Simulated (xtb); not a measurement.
# triplet C4H3F: levels of theory compared

We compute a comparison of 3 runs (GFN2-xTB, GFN0-xTB, GFN1-xTB) of triplet C4H3F. 

The results are computed with xtb 6.7.1.

## 1. Starting point

C4H3F has 8 atoms, charge 0, and is taken as a triplet. As SMILES of the parent species, `C#CC(=C)F`. The coordinates come from a GFN2-xTB relaxation. That shape belongs to the parent species and isn't relaxed for this state.

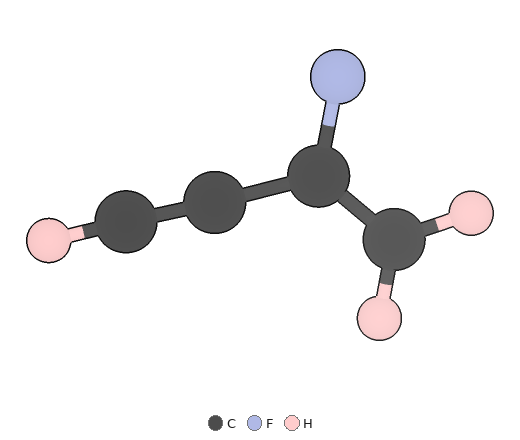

Viewed from a chosen angle; carbon dark grey, fluorine light blue, hydrogen pink.

## 2. Energy and forces at GFN2-xTB (run 1)

mol.xyz

```xyz
8

C     -0.433800     1.771530     1.095840
C     -0.022330     0.839620     0.460640
C      0.505670    -0.236610    -0.290850
C     -0.162190    -1.321190    -0.659800
F      1.806030    -0.088050    -0.636300
H     -0.813920     2.573940     1.655350
H      0.314680    -2.095080    -1.233440
H     -1.194150    -1.444160    -0.391430
```

Run with:

```console
$ xtb mol.xyz -u 2 --grad --gfn 2 | tee mol.out
```

Log:

```text
* xtb version 6.7.1
[...]
          :  # basis functions                  23          :
[...]
          :  # electrons                        26          :
[...]
          :  Hamiltonian                  GFN2-xTB          :
[...]
          :  net charge                          0          :
          :  unpaired electrons                  2          :
[...]
   *** convergence criteria satisfied after 12 iterations ***
[...]
         ::                     SUMMARY                     ::
         :::::::::::::::::::::::::::::::::::::::::::::::::::::
         :: total energy             -14.561165830248 Eh    ::
         :: gradient norm              0.271471372132 Eh/a0 ::
         :: HOMO-LUMO gap              1.860463291938 eV    ::
         ::.................................................::
         :: SCC energy               -14.821612014716 Eh    ::
         :: -> isotropic ES            0.010792164046 Eh    ::
         :: -> anisotropic ES         -0.000861044094 Eh    ::
         :: -> anisotropic XC          0.008953848680 Eh    ::
         :: -> dispersion             -0.003639834140 Eh    ::
         :: repulsion energy           0.260446184469 Eh    ::
         :: add. restraining           0.000000000000 Eh    ::
         :: total charge              -0.000000000000 e     ::
         :::::::::::::::::::::::::::::::::::::::::::::::::::::
[...]
        14        1.0000           -0.2551683              -6.9435 (HOMO)
        15                         -0.1867975              -5.0830 (LUMO)
[...]
     #   Z          covCN         q      C6AA      α(0)
     1   6 C        1.909    -0.075    33.143     9.298
     2   6 C        1.973    -0.018    31.538     9.069
     3   6 C        2.745     0.172    24.278     8.068
     4   6 C        2.846    -0.105    30.642     9.072
     5   9 F        0.789    -0.194    11.178     3.949
     6   1 H        0.928     0.093     1.854     2.129
     7   1 H        0.926     0.067     2.116     2.275
     8   1 H        0.926     0.060     2.199     2.319
[...]
molecular dipole:
                 x           y           z       tot (Debye)
 q only:       -0.643      -0.040       0.188
   full:       -0.705      -0.030       0.215       1.875
molecular quadrupole (traceless):
[...]
          | TOTAL ENERGY              -14.561165830248 Eh   |
          | GRADIENT NORM               0.271471372132 Eh/α |
          | HOMO-LUMO GAP               1.860463291938 eV   |
           -------------------------------------------------
[...]
```

Standard error:

```text
normal termination of xtb
```

Wall time 0.044 s (1 thread of Intel Xeon Platinum 8259CL at 2.50GHz (Skylake/Cascade Lake), shared host).

## 3. Energy and gradient at GFN0-xTB (run 2)

start.xyz

```xyz
8

C     -0.433800     1.771530     1.095840
C     -0.022330     0.839620     0.460640
C      0.505670    -0.236610    -0.290850
C     -0.162190    -1.321190    -0.659800
F      1.806030    -0.088050    -0.636300
H     -0.813920     2.573940     1.655350
H      0.314680    -2.095080    -1.233440
H     -1.194150    -1.444160    -0.391430
```

Run with:

```console
$ xtb start.xyz --grad --uhf 2 --gfn0 --json > out.txt
```

Log:

```text
* xtb version 6.7.1
[...]
[WARNING] Please study the warnings concerning your input carefully
-1- prog_main_parseArguments: The use of '--gfn0' is discouraged, please use '--gfn 0' next time
########################################################################
[...]
          :  # basis functions                  26          :
[...]
          :  # electrons                        26          :
[...]
 Zeroth order Hamiltonian       ...        0 min,  0.000 sec ( 13.491%)
[...]
         ::                     SUMMARY                     ::
         :::::::::::::::::::::::::::::::::::::::::::::::::::::
         :: total energy             -13.753790821262 Eh    ::
         :: gradient norm              0.235107955662 Eh/a0 ::
         :: HOMO-LUMO gap              1.550594206582 eV    ::
         ::.................................................::
         :: H0 energy                -13.965598950796 Eh    ::
         :: repulsion energy           0.265230354639 Eh    ::
         :: electrostat energy        -0.038898564364 Eh    ::
         :: -> Gsolv                   0.000000000000 Eh    ::
         ::    -> Gsasa                0.000000000000 Eh    ::
         ::    -> Gshift               0.000000000000 Eh    ::
         :: dispersion energy         -0.001694757875 Eh    ::
         :: short-range corr.         -0.012828902865 Eh    ::
         :: add. restraining           0.000000000000 Eh    ::
         :: total charge               0.000000000000 e     ::
         :::::::::::::::::::::::::::::::::::::::::::::::::::::
[...]
        14        1.0000           -0.2758328              -7.5058 (HOMO)
        15                         -0.2188495              -5.9552 (LUMO)
[...]
     #   Z          covCN         q      C6AA      α(0)
     1   6 C        1.909    -0.224    38.351     9.990
     2   6 C        1.973    -0.038    32.645     9.216
     3   6 C        2.745     0.354    22.188     7.688
     4   6 C        2.846    -0.455    44.090    10.848
     5   9 F        0.789    -0.231    11.612     3.925
     6   1 H        0.928     0.188     1.161     1.685
     7   1 H        0.926     0.210     1.050     1.602
     8   1 H        0.926     0.196     1.117     1.653
[...]
          | TOTAL ENERGY              -13.753790821262 Eh   |
          | GRADIENT NORM               0.235107955662 Eh/α |
          | HOMO-LUMO GAP               1.550594206582 eV   |
           -------------------------------------------------
[...]
```

Standard error:

```text
normal termination of xtb
```

Wall time 0.039 s (1 thread of Intel Xeon Platinum 8259CL at 2.50GHz (Skylake/Cascade Lake), shared host).

## 4. Energy and gradient at GFN1-xTB (run 3)

in.coord

```
$coord angs
    -0.4338000     1.7715300     1.0958400  C
    -0.0223300     0.8396200     0.4606400  C
     0.5056700    -0.2366100    -0.2908500  C
    -0.1621900    -1.3211900    -0.6598000  C
     1.8060300    -0.0880500    -0.6363000  F
    -0.8139200     2.5739400     1.6553500  H
     0.3146800    -2.0950800    -1.2334400  H
    -1.1941500    -1.4441600    -0.3914300  H
$end
```

Run with:

```console
$ xtb in.coord -u 2 --grad --gfn 1 > out.txt 2> xtb.err
```

Log:

```text
* xtb version 6.7.1
[...]
          :  # basis functions                  26          :
[...]
          :  # electrons                        26          :
[...]
          :  Hamiltonian                  GFN1-xTB          :
[...]
          :  net charge                          0          :
          :  unpaired electrons                  2          :
[...]
   *** convergence criteria satisfied after 11 iterations ***
[...]
         ::                     SUMMARY                     ::
         :::::::::::::::::::::::::::::::::::::::::::::::::::::
         :: total energy             -14.954706691209 Eh    ::
         :: gradient norm              0.275193110172 Eh/a0 ::
         :: HOMO-LUMO gap              1.765096185856 eV    ::
         ::.................................................::
         :: SCC energy               -15.204244125378 Eh    ::
         :: -> electrostatic           0.015896118186 Eh    ::
         :: repulsion energy           0.251657928667 Eh    ::
         :: dispersion energy         -0.002120494498 Eh    ::
         :: halogen bond corr.         0.000000000000 Eh    ::
         :: add. restraining           0.000000000000 Eh    ::
         :: total charge              -0.000000000000 e     ::
         :::::::::::::::::::::::::::::::::::::::::::::::::::::
[...]
        14        1.0000           -0.2846345              -7.7453 (HOMO)
        15                         -0.2197684              -5.9802 (LUMO)
[...]
     #   Z sym  total        # sym  WBO       # sym  WBO       # sym  WBO
 ---------------------------------------------------------------------------
     1   6 C    3.755 --     2 C    2.387     6 H    0.980     3 C    0.219
     2   6 C    3.956 --     1 C    2.387     3 C    1.360     4 C    0.146
     3   6 C    3.670 --     2 C    1.360     4 C    1.111     5 F    0.966
                             1 C    0.219
     4   6 C    3.322 --     3 C    1.111     8 H    0.976     7 H    0.975
                             2 C    0.146
     5   9 F    1.120 --     3 C    0.966
     6   1 H    0.992 --     1 C    0.980
     7   1 H    1.000 --     4 C    0.975
     8   1 H    1.003 --     4 C    0.976
 ---------------------------------------------------------------------------
[...]
          | TOTAL ENERGY              -14.954706691209 Eh   |
          | GRADIENT NORM               0.275193110172 Eh/α |
          | HOMO-LUMO GAP               1.765096185856 eV   |
           -------------------------------------------------
[...]
```

Standard error:

```text
normal termination of xtb
```

Run time: 0.039 s. Hardware: 1 thread of Intel Xeon Platinum 8259CL at 2.50GHz (Skylake/Cascade Lake), shared host.

## 5. Overview of the runs

| run | level | energy (Eh) | dipole moment (D) | HOMO energy (eV) | LUMO energy (eV) | wall time |
| --- | --- | --- | --- | --- | --- | --- |
| 1 | GFN2-xTB | -14.561166 | 1.88 | -6.94 | -5.08 | 0.044 s |
| 2 | GFN0-xTB | -13.753791 | 2.71 | -7.51 | -5.96 | 0.039 s |
| 3 | GFN1-xTB | -14.954707 | 1.78 | -7.75 | -5.98 | 0.039 s |

## 6. Outcome

| quantity | value |
| --- | --- |
| run 3: total energy | -14.95471 Eh |
| run 3: dipole moment | 1.78 D |
| run 3: HOMO energy (partly filled) | -7.75 eV |
| run 3: LUMO energy | -5.98 eV |
| run 3: dispersion energy | -5.57 kJ/mol |
| run 3: largest force on an atom | 9.268 eV/Å |

In words: The dipole moment runs from 1.78 D (GFN1-xTB) to 2.71 D (GFN0-xTB). All runs together took 0.12 s, the longest 0.044 s.
